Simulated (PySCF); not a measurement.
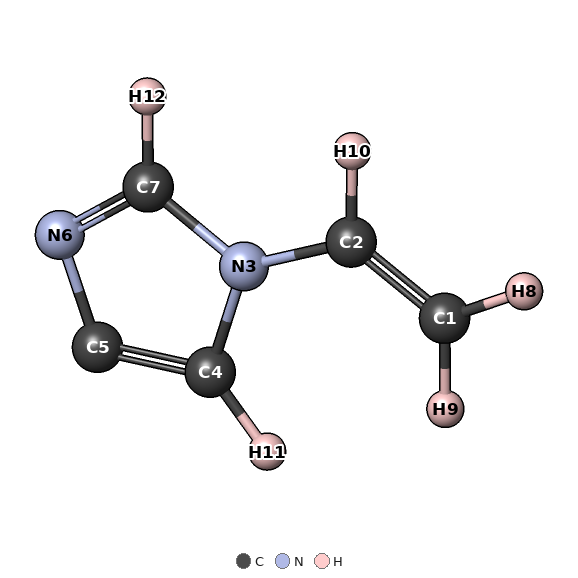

The species is neutral and a spin doublet. Computed geometry: GFN2-xTB optimisation. No frequency run is at hand to confirm it as a minimum. Level of theory: UKS B3LYP, pcH-1 on C H N, non-relativistic (PySCF 2.14.0).

Give the isotropic hyperfine couplings (Fermi-contact term alone) of C1, C2, N3, C4, C5, N6, C7, H8, H9, H10, H11, H12.

```csv
atom,isotope,a_iso (MHz)
C1,13C,0.5
C2,13C,0.9
N3,14N,6.9
C4,13C,139.2
C5,13C,644.6
N6,14N,84.9
C7,13C,94.2
H8,1H,0.3
H9,1H,0.8
H10,1H,8.5
H11,1H,2.4
H12,1H,0.8
```

Cost: the PySCF run behind this (12 atoms in its input) took 36 s of wall time on one thread of Arm Neoverse V2, with a peak memory of 0.82 GiB. The host was shared, so the time is rough.
